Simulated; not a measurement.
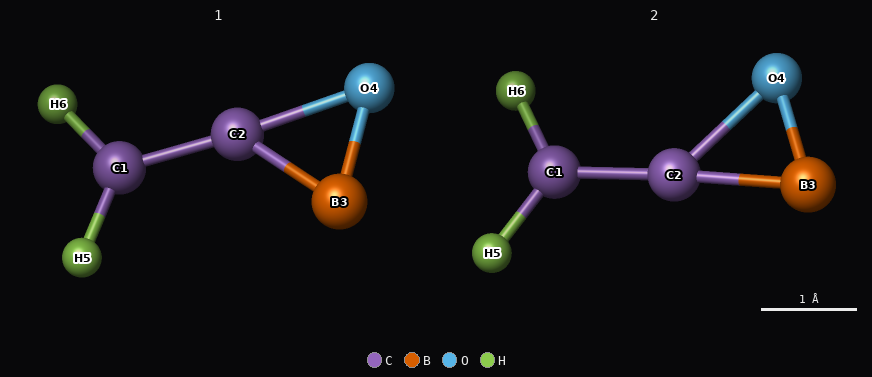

Two geometries of C$_{2}$H$_{2}$BO (multiplicity 2), drawn at one scale. One is the start of a relaxation, the other its converged end. Style: ball-and-stick. Shown at a tilt.

These are results of UKS PBE-D4/def2-SVP, not measurements. Set-up: force threshold 0.03 eV/Å; at most 250 steps.

Which geometry has the lower energy?

Answer. Structure 2 is the relaxed one. C2 moves most after the best rigid fit: 0.48 Å. By element the largest moves are C 0.48 Å, B 0.39 Å, O 0.35 Å, H 0.30 Å. Near-neighbour distances that change, for instance: C2–B3 1.465 → 1.499 Å, C1–C2 1.309 → 1.328 Å, C1–H5 1.084 → 1.101 Å, B3–O4 1.335 → 1.348 Å. Bond angles that change, for instance: C1–C2–B3 130.1° → 177.0°, C1–C2–O4 176.1° → 129.4°, C2–C1–H6 119.2° → 121.9°. After 8 geometry steps the energy has fallen by 31.9 kcal/mol. The largest force component goes from 2.3 to 0.003 eV/Å.

The run behind this (6 atoms in its input) needed 13 s on 2 threads of Arm Neoverse V1. Launch command: `dft run in.yaml --threads 2 --pin off --events-out ev --progress --plain --max-ram 4352MiB`. The host was shared with other jobs. The program was a development build.
